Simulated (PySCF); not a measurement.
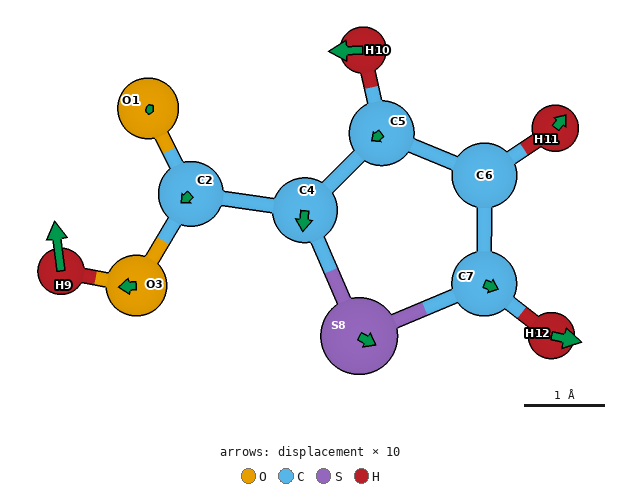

A relaxation of C$_{5}$H$_{4}$O$_{2}$S. The starting structure is drawn; green arrows show the displacements, magnified 10 times. The two geometries are superimposed by the best rigid fit.

Style: ball-and-stick. Shown face on.

The start comes from GFN2-xTB.

The calculation used PBE0-D3(BJ)/def2-SVP geometry optimisation, gas phase in PySCF 2.14.0, density-fitted response routines. 

**Which element moves most?**

Hydrogen: up to 0.066 Å, against 0.029 Å for carbon.

**Describe the change and its energy.**

The largest move after the best rigid fit is that of H9, 0.066 Å. Largest moves by element: H 0.066 Å, C 0.029 Å, S 0.025 Å, O 0.024 Å. Among the contacts that change: C5–H10 1.075 → 1.090 Å, C2–C4 1.455 → 1.467 Å, C6–C7 1.364 → 1.375 Å, C5–C6 1.404 → 1.415 Å. Among the angles between lasting bonds that change: C2–O3–H9 110.0° → 106.5°. Over 8 geometry steps the energy falls by 0.89 kcal/mol. Largest force component: 0.86 eV/Å at the start, 0.014 eV/Å at the end. The run took roughly 80 core-seconds on a shared host.
